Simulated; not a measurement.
# Calculations on CH₅OSi

**1. Relaxation**

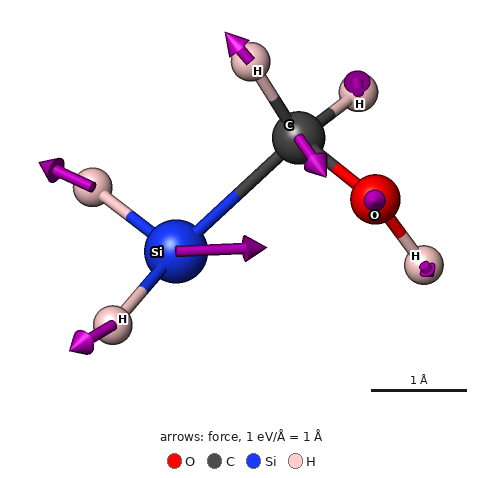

Starting geometry of CH5OSi (multiplicity 2) with the computed forces as purple arrows. A ball-and-stick model, seen at a tilt.

The run was meant to prepare an end point of a later path (inversion) calculation, from a guessed geometry; whether the relaxed structure still is that end point isn't judged here.

Level of theory: UKS B3LYP/def2-SVP.

Input
```yaml
crystal:
  periodic: [false, false, false]
  atoms:
    - { symbol: O, position_ang: [-0.74209, 1.00074, -1.03698] }
    - { symbol: C, position_ang: [-0.29245, 0.57025, 0.24116] }
    - { symbol: Si, position_ang: [0.55947, -1.13754, 0.14677] }
    - { symbol: H, position_ang: [-1.42, 0.39111, -1.34572] }
    - { symbol: H, position_ang: [-1.11702, 0.59787, 0.96514] }
    - { symbol: H, position_ang: [0.42856, 1.3311, 0.55377] }
    - { symbol: H, position_ang: [1.08688, -1.55153, 1.44048] }
    - { symbol: H, position_ang: [1.49666, -1.202, -0.96462] }
magnetization:
  spin_polarized: true
  initial_magnetization: 1
basis:
  gaussian: { orbitals: def2-SVP }
hamiltonian:
  xc: b3lyp
relax:
  f_tol: 0.015
  max_steps: 40
output:
  orbitals: {}
```

Launched with:
```bash
dft run input.yaml --threads 1 --pin off --max-ram 2048MiB --backend cpu --events-out ev --progress --plain --runs-dir out
```

> What follows when this structure is relaxed?

It isn't relaxed: the largest force vector, on Si3, is 0.99 eV/Å. The final displacements have little in common with the starting forces (cosine between the two patterns 0.24). The atom that moves furthest after the best rigid fit is H8 (0.18 Å). By element the largest moves are H 0.18 Å, O 0.07 Å, C 0.05 Å, Si 0.05 Å. Among the contacts that change: Si3–H7 1.457 → 1.498 Å, C2–H5 1.098 → 1.110 Å, C2–H6 1.094 → 1.106 Å, C2–Si3 1.911 → 1.920 Å. Bond angles that change, for instance: H7–Si3–H8 115.6° → 110.3°, Si3–C2–H5 113.0° → 110.1°, Si3–C2–H6 110.0° → 107.2°. The energy falls by 6.12 kJ/mol in 6 geometry steps. The largest force component goes from 0.98 to 0.011 eV/Å.

**2. Relaxation**

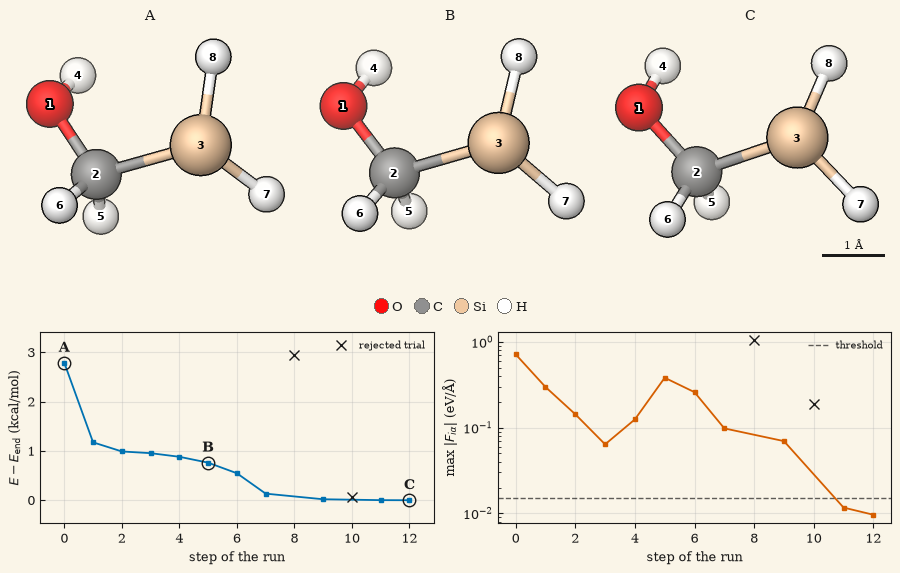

Frames of a relaxation of CH$_{5}$OSi (multiplicity 2), marked on the history of the run. The picture is a ball-and-stick view, seen at a tilt.

The run was meant to prepare an end point of a later path (inversion) calculation, from a guessed geometry; whether the relaxed structure still is that end point isn't judged here.

Method: UKS B3LYP/def2-SVP. Settings: collinear spin; force threshold 0.015 eV/Å; at most 40 steps.

What happens along the run?

The largest move after the best rigid fit is that of H8, 0.69 Å. Largest moves by element: H 0.69 Å, O 0.24 Å, Si 0.15 Å, C 0.07 Å. Some distances before and after: Si3–H7 1.457 → 1.500 Å, C2–H5 1.098 → 1.113 Å, C2–Si3 1.911 → 1.921 Å, C2–H6 1.094 → 1.103 Å. Bond angles that change, for instance: H7–Si3–H8 115.6° → 109.3°, Si3–C2–H5 113.0° → 108.4°, C2–Si3–H8 111.4° → 108.8°. Among other motions, groups turn about C2–Si3 by about 45°. The energy falls by 2.79 kcal/mol in 10 accepted moves (12 points after the start). Largest force component: 0.72 eV/Å at the start, 0.0096 eV/Å at the end. The line search rejected the trial steps at points 8, 10 of the run, counted from 0. Cost: 43 s on 1 thread of Arm Neoverse V1, with other jobs on the host, peak memory 0.16 GiB. From step 0 to 5: H8 moves most (0.36 Å), energy −2.02 kcal/mol. From step 5 to 12: H7 moves most (0.36 Å), energy −0.76 kcal/mol.

**3. Path**

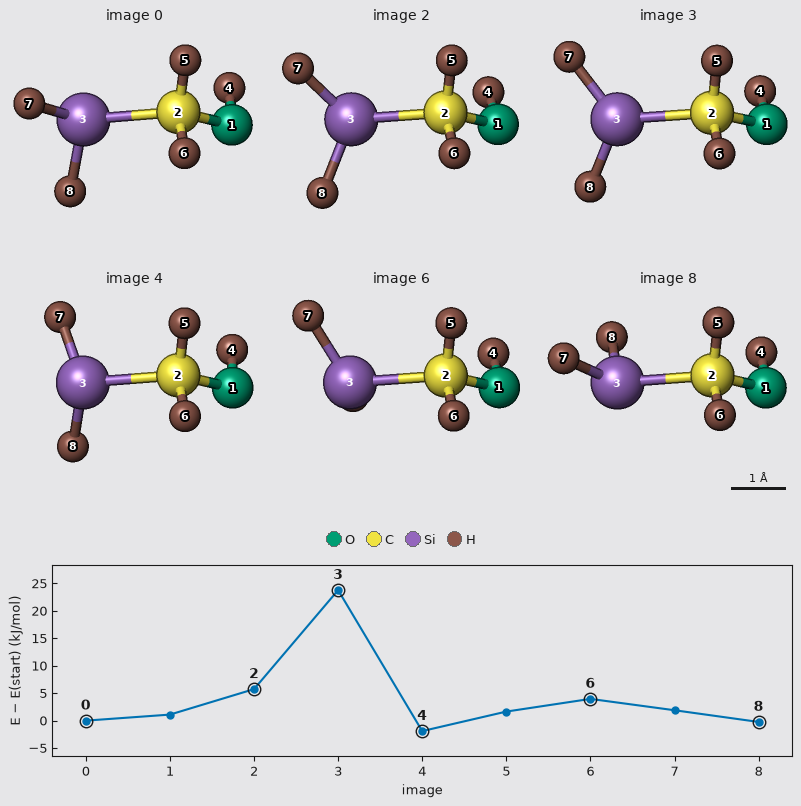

NEB run on CH5OSi (multiplicity 2). Images are numbered from 0 (start) to 8 (end). The picture is a ball-and-stick view, seen from a free direction.

All numbers below come from UKS B3LYP/def2-SVP. Set-up: 7 movable images; climbing image; force threshold 0.05 eV/Å; iteration limit 60; starting path through a guess of the saddle point.

Q: What happens along the path, and what is the barrier?

A: Relative to the start the highest point is image 3 at +23.8 kJ/mol and the end lies at −0.2 kJ/mol, but the profile dips to −1.9 kJ/mol at image 4 on the way, so the process runs in steps. The path has more than one stage, and so few images may leave a stage unresolved. No bond forms or breaks between the ends. Among the angles between lasting bonds that change up to the highest image: C2–Si3–H7 111.3° → 120.8°, H7–Si3–H8 110.3° → 118.4°. The band converged in 14 iterations. The largest component of the band force went from 3.4 to 0.024 eV/Å. The climbing image converged on the top of the path. Its vibrational analysis gives one imaginary mode (608i cm⁻¹), as a transition state must have.

The run took 5.1 min on 1 thread of Arm Neoverse V1 (shared host), peak memory 0.17 GiB.
